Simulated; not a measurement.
## Electronic structure of CH3CdFS in real space

The calculation's input:

```
crystal:
  periodic: [false, false, false]
  atoms:
    - symbol: C
      position_ang: [-0.386421, 1.218099, 0.216344]
    - symbol: Cd
      position_ang: [0.788413, -1.816351, 0.326592]
    - symbol: F
      position_ang: [0.431556, -3.711518, 0.177708]
    - symbol: S
      position_ang: [1.248430, 0.455839, 0.511335]
    - symbol: H
      position_ang: [-1.126337, 0.929225, 0.975174]
    - symbol: H
      position_ang: [-0.227745, 2.303359, 0.289719]
    - symbol: H
      position_ang: [-0.776851, 0.997316, -0.786428]
basis:
  gaussian:
    orbitals: def2-TZVPD
output:
  forces: true
  orbitals: {seedname: orbitals}
hamiltonian:
  xc: pbe0
```

Command:

```sh
dft run input.yaml --threads 2 --pin off --max-ram 5220MiB --events-out events.jsonl --progress --plain --runs-dir runs
```

Geometry: PBE0-D4/def2-SVP; core potentials replace the inner electrons of Cd.

Method: isolated molecule in a Gaussian basis; Kohn-Sham density functional theory, functional PBE0.

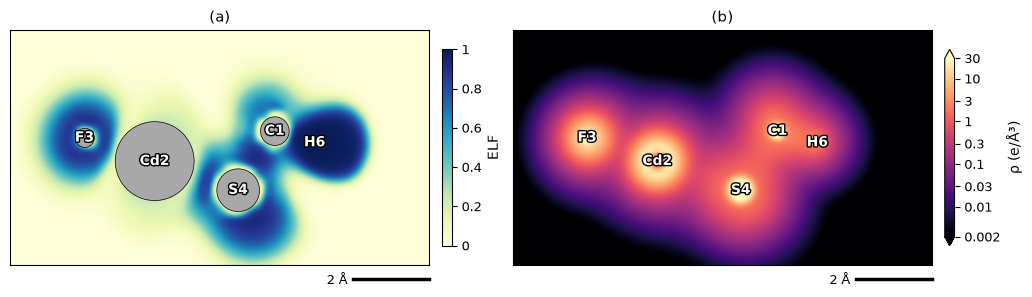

Figure 1. (a) ELF; (b) electron density on the plane of atoms S4, C1 and H6. Grey discs cover the atomic cores in the ELF map.

### Describe what can be read from this map.

- The plane passes through C, Cd, F, S and H nuclei.
- C–S (1.83 Å): ρ at the midpoint is about 1.2 e/Å³; the ELF peaks at about 0.90 between the atoms; a shared electron pair.
- Cd–F (1.93 Å): ρ is about 0.83 e/Å³ halfway; the ELF peaks at about 0.85 in the valence shell of F, 0.5 Å from its nucleus, and drops to about 0.15 between the two atoms.
- Cd–S (2.33 Å): ρ is about 0.62 e/Å³ halfway; the ELF peaks at about 0.80 in the valence shell of S, 0.9 Å from its nucleus, and is about 0.40 at the midpoint.
- C–H (1.10 Å): ρ at the midpoint is about 2 e/Å³; the ELF climbs to about 1 towards the hydrogen, as it does in any bond to H: an ordinary covalent bond to hydrogen.
- The ELF also peaks beside S4 and F3, away from the bonds: lone-pair regions.

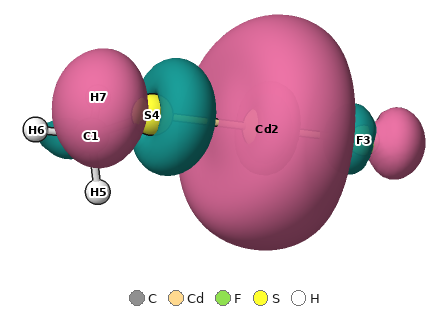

Figure 2. The LUMO at ±0.08 Å⁻³ᐟ² (teal and pink are the two phases), seen from one side.

### Describe this orbital and give its energy.

It lies mainly on Cd2 (about 60 %), S4 (about 20 %) and F3 (about 10 %). Its energy is −1.77 eV.

The run behind this (7 atoms in its input) needed 3.3 s on 2 threads of Intel Xeon 6975P-C (Granite Rapids). The host was shared with other jobs. The program was a development build.
